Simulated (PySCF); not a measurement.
**C₅H₁₁Cl₂FSi: density, localisation and related maps**

```xyz
20

C    -0.5582   -1.3174    1.0615
C     0.0787   -0.1527    0.3093
C     1.4927   -0.5456   -0.1574
C     2.3973    0.6486   -0.4007
Cl    2.6831    1.5406    1.1124
Cl    3.9681    0.0980   -1.0371
C    -0.8162    0.2514   -0.8615
F    -0.2226    1.3129   -1.5492
Si   -2.5919    0.8467   -0.4021
H     0.0711   -1.6165    1.8959
H    -1.5309   -1.0339    1.4552
H    -0.6875   -2.1717    0.4005
H     0.1660    0.7015    0.9876
H     1.9612   -1.1809    0.5968
H     1.4296   -1.1164   -1.0871
H     1.9902    1.3586   -1.1201
H    -0.8477   -0.5660   -1.5932
H    -2.4949    1.6465    0.8170
H    -3.0608    1.6407   -1.5326
H    -3.4324   -0.3338   -0.2002
```

Geometry: GFN2-xTB.

Level of theory: PySCF 2.14.0, PBE0/pcSseg-1, SCF density, gas phase, non-relativistic.

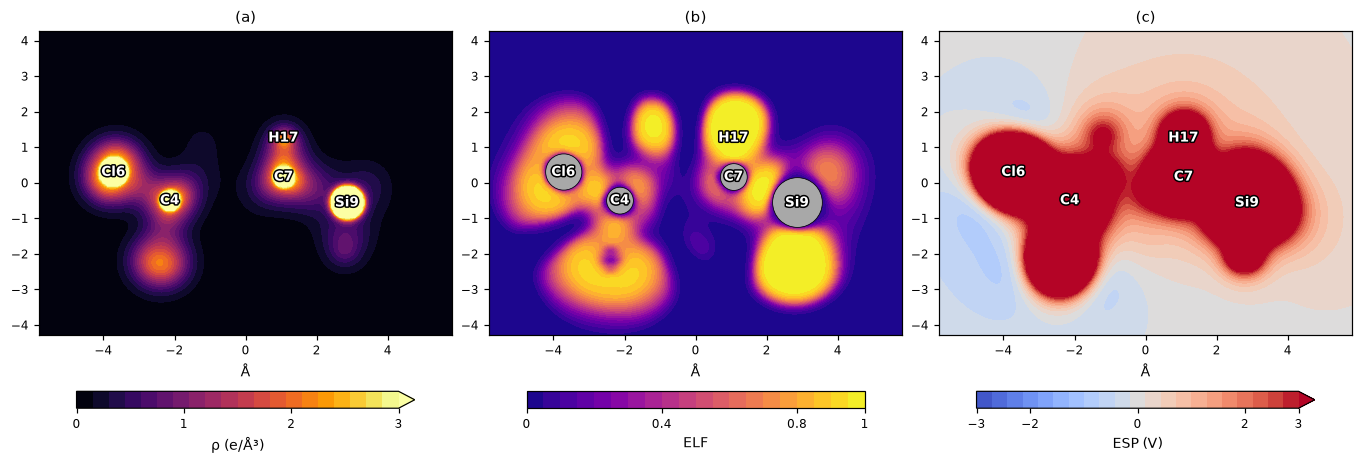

Figure 1. (a) electron density; (b) electron localisation function; (c) electrostatic potential on the plane of atoms Si9, C7 and H17. Grey discs cover the atomic cores in the ELF map.

What does the map show?

The plane passes through C, Cl, Si and H nuclei. C–Cl (1.78 Å): ρ is about 1.3 e/Å³ halfway; the ELF peaks at about 0.90 between the atoms (localised, covalent bonding). C–Si (1.93 Å): ρ at the midpoint is about 0.92 e/Å³; the ELF peaks at about 1 between the atoms; a covalent bond. C–H (1.10 Å): ρ at the midpoint is about 2 e/Å³; the ELF climbs to about 1 towards the hydrogen, as it does in any bond to H (an ordinary covalent bond to hydrogen). The ELF also peaks beside Cl5 and Cl6, away from the bonds: lone-pair regions. In this plane, outside the dense part of the molecule, the potential is most negative (−0.8 V) near Cl6.

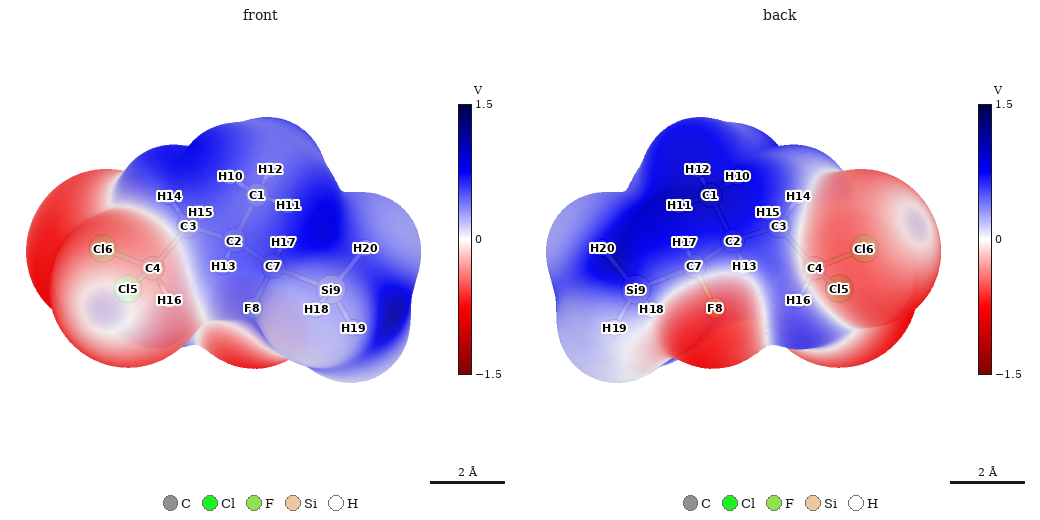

Figure 2. The molecular electrostatic potential painted on the density surface at 0.001 e/bohr³, seen from the front and from behind; the colour scale runs from red (negative) to blue (positive).

Where is the surface potential most negative and most positive?

The most negative region (about −0.8 V) lies over Cl5 and Cl6, the most positive (about +1.0 V) over Si9 and H17.

How polar is the molecule by this calculation?

Its dipole moment is 3.47 D.

Time and hardware: the PBE0/pcSseg-1 NMR shielding run behind this (20 atoms in its input) took 87 s of wall time on one thread of Arm Neoverse V1, with a peak memory of 1 GiB. The host was shared, so the time is rough.
